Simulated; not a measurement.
# Counting the atoms in a cell of ZrPbO₃

ZrPbO₃ (space group Pm3̄m, No. 221), with a = 4.141 Å. The picture shows the structure after relaxing cell and atoms with PBEsol.

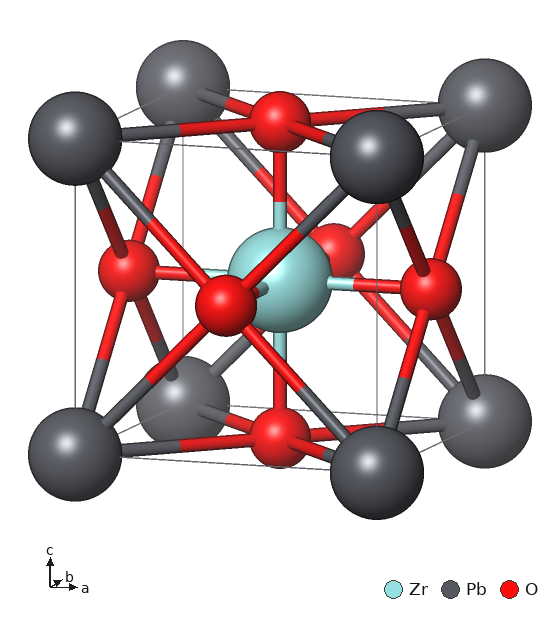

An atom on a face belongs half to this cell, one on an edge a quarter and one at a corner an eighth, since the neighbouring cells share it. That gives:

| element | place | drawn | share of each | atoms |
| --- | --- | --- | --- | --- |
| Zr | inside | 1 | 1 | 1 |
| Pb | at a corner | 8 | 1/8 | 1 |
| O | on a face | 6 | 1/2 | 3 |

So the cell holds 1 Zr, 1 Pb and 3 O, which is one formula unit of ZrPbO₃.

Its volume is 71.02 Å³ and the atoms in it weigh 346.42 u, so the density is 346.42 × 1.6605 / 71.02 = 8.10 g/cm³.

Cost of the run (cell relaxation, PBEsol, ZrPbO3, 5 atoms, k-mesh 12×12×12, cutoff 420 eV): 2.9 s of wall time on 8 threads of Arm Neoverse V2, shared host.
